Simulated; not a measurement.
A series of calculations on CH$_{9}$NOSi$_{3}$

## 1. Relaxation

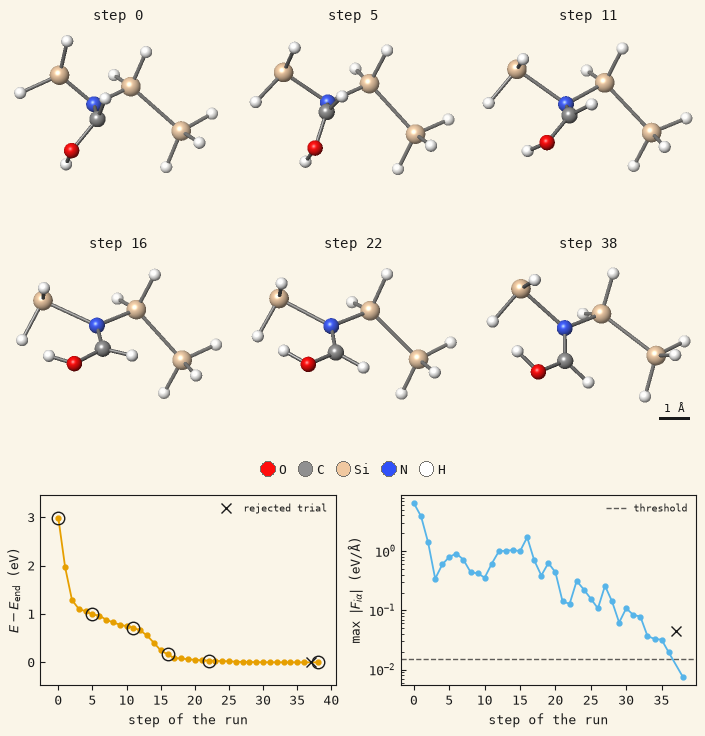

Frames of a relaxation of CH$_{9}$NOSi$_{3}$, marked on the history of the run. A ball-and-stick model, seen at a tilt.

The run was meant to prepare an end point of a later path (torsion) calculation, from a guessed geometry; whether the relaxed structure still is that end point isn't judged here.

The calculation used an electronic-structure code, RKS B3LYP/cc-pVDZ. Set-up: no spin polarisation; force threshold 0.015 eV/Å; at most 40 steps.

Q: What happens along the run?

A: The largest move after the best rigid fit is that of an H atom, 2.49 Å. Largest moves by element: H 2.49 Å, C 0.79 Å, Si 0.58 Å, O 0.26 Å, N 0.19 Å. Among the contacts that change: C–Si 2.285 → 2.940 Å, Si–Si 2.741 → 3.232 Å, N–Si 1.582 → 2.036 Å, C–N 1.479 → 1.296 Å. Among the angles between lasting bonds that change: N–Si–H 118.2° → 90.2°, C–N–Si 96.5° → 122.3°, N–Si–H 116.5° → 90.9°. Over 37 accepted moves (38 points after the start) the energy falls by 2.990 eV. Largest force component: 6.4 eV/Å at the start, 0.0076 eV/Å at the end. The line search rejected the trial step at point 37 of the run, counted from 0. From step 0 to 5: an H atom moves most (0.50 Å), energy −1.999 eV. From step 5 to 11: an H atom moves most (0.66 Å), energy −0.273 eV. From step 11 to 16: H atoms move most (0.93 Å), energy −0.553 eV. From step 16 to 22: an H atom moves most (0.55 Å), energy −0.128 eV. From step 22 to 38: an H atom moves most (0.88 Å), energy −0.036 eV.

```tsv
step	E − E(0), eV	largest force component, eV/Å	note
0	0.0000	6.3748	
1	-1.0243	3.8646	
2	-1.6990	1.3992	
3	-1.8841	0.3415	
4	-1.9331	0.5948	
5	-1.9991	0.7993	
6	-2.0212	0.9092	
7	-2.1070	0.7120	
8	-2.1625	0.4418	
9	-2.2085	0.4198	
10	-2.2424	0.3570	
11	-2.2724	0.6156	
13	-2.4335	1.0159	
14	-2.5861	1.0394	
16	-2.8252	1.7105	
17	-2.9034	0.6980	
19	-2.9285	0.6310	
20	-2.9360	0.4369	
22	-2.9536	0.1286	
23	-2.9576	0.3142	
25	-2.9680	0.1571	
26	-2.9768	0.1078	
28	-2.9828	0.1411	
29	-2.9860	0.0622	
31	-2.9881	0.0838	
32	-2.9888	0.0784	
34	-2.9895	0.0328	
35	-2.9896	0.0321	
37	-2.9896	0.0453	rejected
38	-2.9896	0.0076
```

## 2. Relaxation

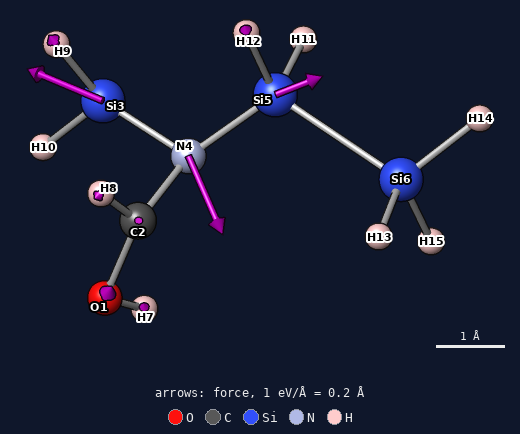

Starting geometry of CH$_{9}$NOSi$_{3}$ with the computed forces as purple arrows. Style: ball-and-stick. Shown at a tilt.

The run was meant to prepare an end point of a later path (torsion) calculation, from a guessed geometry; whether the relaxed structure still is that end point isn't judged here.

Theory: RKS B3LYP/cc-pVDZ.

The input:
```yaml
crystal:
  periodic: [false, false, false]
  atoms:
    - { symbol: O, position_ang: [-2.0248, -1.5078, 1.0262] }
    - { symbol: C, position_ang: [-1.1912, -1.0878, -0.0597] }
    - { symbol: Si, position_ang: [0.8283, -2.0602, 0.3867] }
    - { symbol: "N", position_ang: [0.1479, -0.6322, 0.3727] }
    - { symbol: Si, position_ang: [1.0015, 0.5661, -0.3791] }
    - { symbol: Si, position_ang: [-0.0331, 2.6701, -0.3539] }
    - { symbol: H, position_ang: [-1.7461, -1.0325, 1.8379] }
    - { symbol: H, position_ang: [-1.2737, -1.5522, -1.031] }
    - { symbol: H, position_ang: [1.0676, -2.7087, -0.868] }
    - { symbol: H, position_ang: [0.4414, -2.9744, 1.5118] }
    - { symbol: H, position_ang: [2.2848, 0.6706, 0.3861] }
    - { symbol: H, position_ang: [1.3154, 0.1766, -1.7445] }
    - { symbol: H, position_ang: [-1.31515, 2.64815, -1.0817] }
    - { symbol: H, position_ang: [0.85615, 3.72628, -0.96874] }
    - { symbol: H, position_ang: [-0.33311, 3.07018, 1.0475] }
basis:
  gaussian: { orbitals: cc-pVDZ }
hamiltonian:
  xc: b3lyp
relax:
  f_tol: 0.015
  max_steps: 40
output:
  orbitals: {}
```

Launched with:
```bash
dft run input.yaml --threads 2 --pin off --max-ram 3072MiB --backend cpu --events-out ev --progress --plain --runs-dir out
```

Is this structure relaxed? If not, where do the atoms go?

It isn't relaxed: the largest force vector, on Si3, is 6.92 eV/Å. The final displacements have little in common with the starting forces (cosine between the two patterns 0.13). After 35 accepted moves (37 points after the start) the energy has fallen by 288.1 kJ/mol. The largest force component goes from 6.4 to 0.013 eV/Å. The line search rejected the trial steps at points 20, 26 of the run, counted from 0. H8 moves most after the best rigid fit: 2.49 Å. By element the largest moves are H 2.49 Å, C 0.79 Å, Si 0.58 Å, O 0.27 Å, N 0.19 Å. Some distances before and after: C2–Si3 2.285 → 2.940 Å, Si3–Si5 2.741 → 3.232 Å, Si3–N4 1.582 → 2.036 Å, C2–N4 1.479 → 1.296 Å. Bond angles that change, for instance: N4–Si3–H9 118.2° → 90.2°, C2–N4–Si3 96.5° → 122.2°, N4–Si3–H10 116.5° → 90.9°. Cost: 4.2 min on 2 threads of Arm Neoverse V1 (shared host), peak memory 0.44 GiB.

## 3. Path

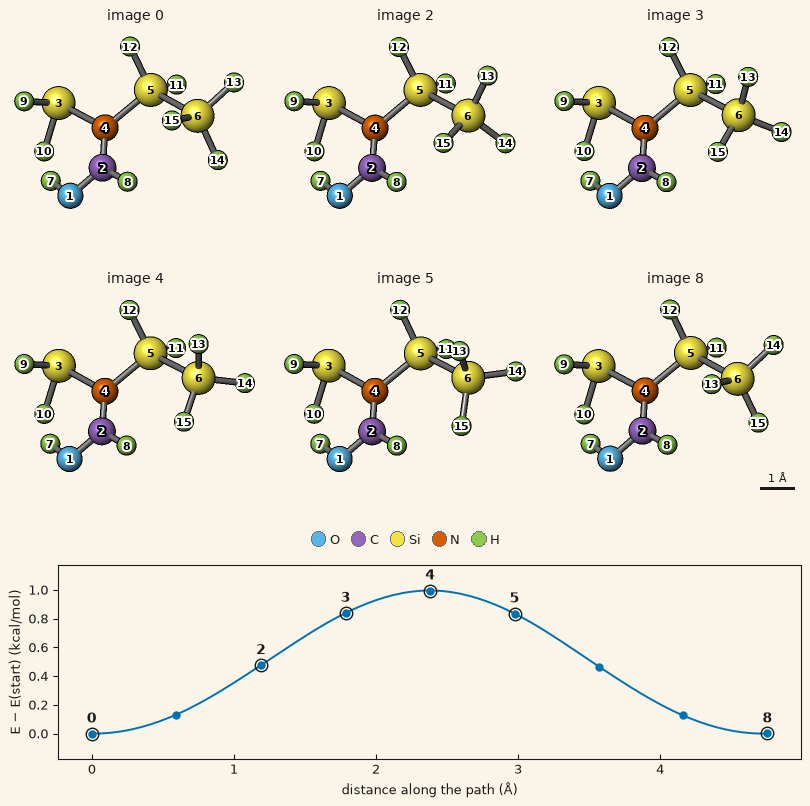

A search for the minimum-energy path of CH₉NOSi₃ by the nudged elastic band. Images are numbered from 0 (start) to 8 (end). A ball-and-stick model, seen at a tilt.

Computed with an electronic-structure code, RKS B3LYP/cc-pVDZ. Set-up: 7 movable images; climbing image; force threshold 0.05 eV/Å; iteration limit 27; starting path by image-dependent pair potential.

> What happens along the path, and what is the barrier?

The two ends have the same energy, and the highest point, image 4, lies 1.00 kcal/mol above the start. The motion is a rotation about the Si5–Si6 bond by about 120°. No bond forms or breaks between the ends. The band converged in 7 iterations, with a climbing image at the top. At the top, the vibrational analysis gives one imaginary mode (103i cm⁻¹), as a transition state must have.

Cost: 5.5 min on 2 threads of Arm Neoverse V1, on a shared host, peak memory 0.44 GiB.
